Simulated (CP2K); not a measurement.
Consider imidazole at its PBE geometry (Å).

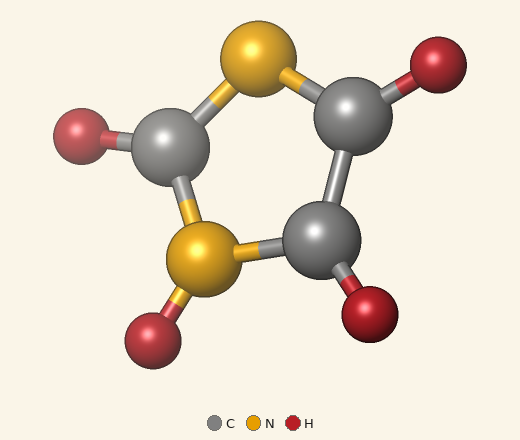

The molecule (carbon grey, nitrogen orange, hydrogen red).

```xyz
9

C    -0.8131   -0.9363    0.0783
C    -0.8997    0.4099   -0.2036
N     0.3986    0.8790   -0.1232
C     1.1996   -0.1889    0.1978
N     0.4961   -1.3028    0.3291
H    -1.6183   -1.6625    0.1182
H    -1.7337    1.0587   -0.4416
H     0.6969    1.8360   -0.2765
H     2.2735   -0.0931    0.3216
```

Method: CP2K XAS_TDP, all-electron GAPW, PBEh(45%), aug-cc-pVDZ, TDA, GW2X-corrected core level, no relativity.

Q: Where do the N K-edge lines lie, and how strong are they?

Leading lines: N3 403.17 eV and N5 400.69 eV. The leading line of an atom is its first one with 35 % of the strongest within 2.5 eV of its lowest line over the strength cut. Core ionisation energies at this level: N3 407.13 and N5 405.03 eV.

The first six lines of each atom with a strength over 0.0015:

```csv
atom,energy (eV),states,"strength, one atom",above the computed threshold
N3 (bonded to 2 C and H),403.17,1,0.0350,
,404.10,1,0.0154,
,406.80,2,0.0049,
,407.31,1,0.0040,yes
,407.65,1,0.0035,yes
,407.98,1,0.0215,yes
N5 (bonded to 2 C),400.69,1,0.0509,
,403.43,1,0.0023,
,404.15,1,0.0026,
,406.11,2,0.0115,yes
,406.37,2,0.0025,yes
,406.59,1,0.0020,yes
```

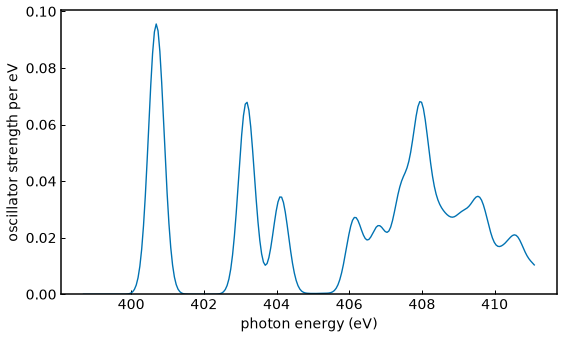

All atoms added, broadened by 0.5 eV.

Lines are vertical, at one geometry, with no vibrational structure. GW2X ionisation energies and lines can be off by 1 to 2 eV either way, and a good line position may hide errors that cancel. These values hold no scalar relativity, about 0.2 eV for N 1s. Rydberg lines, and the discretised continuum above threshold, depend on the basis and the box.

Run time: 22 s on 2 threads of Arm Neoverse V1, shared host (CP2K, core-level spectrum, PBEh(45%), all-electron, C3H4N2, 9 atoms, basis aug-cc-pVDZ).

[Banner, clock and machine lines of the logs are left out without a mark of their own.]

[Logs are printed without paths, hosts, clocks, repeated set-up lines and the standing remarks that a program may print on its own settings, such as how far it seeks lower states.]

[Hosts, paths, dates, database ids (printed as entryN), source tags and the programs' standing remarks are cut or masked in the printed files.]
